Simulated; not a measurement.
# Layer-resolved density of states of 1T-VCl₂ under honeycomb BAs

The density of states of 1T-VCl₂ under honeycomb BAs, projected onto the atoms of each layer (LDA+U, 18 × 18 k-points in the plane). Symbols along the top name the layers, the dashed line is the valence edge. The brightest or darkest 1 % of values share one colour.

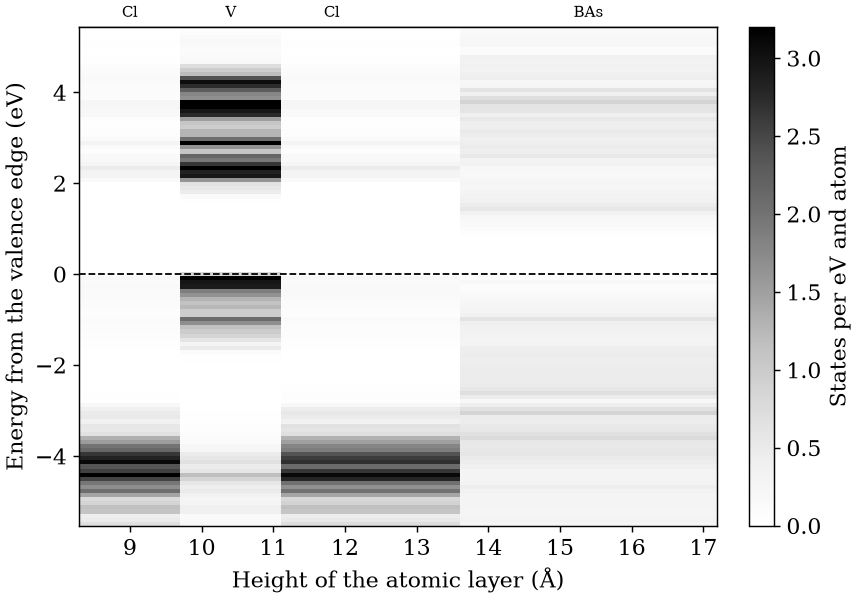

On this mesh of k-points the gap is 0.78 eV, and no layer has states in it. In the top 1 eV of the valence band the V layer at 10.4 Å has the most states per atom (1.90 per eV), in the lowest 1 eV of the conduction band the BAs layer at 15.4 Å (0.26). Both sheets share one cell in the plane, so at least one of them is strained.

Unless a measurement is named, the values are calculated.

Measured cost: 50 s on 4 threads of Arm Neoverse V1, shared host (SCF, bands and DOS, LDA+U, spin-polarised, VBAsCl2, 5 atoms, k-mesh 18×18×1, cutoff 420 eV).
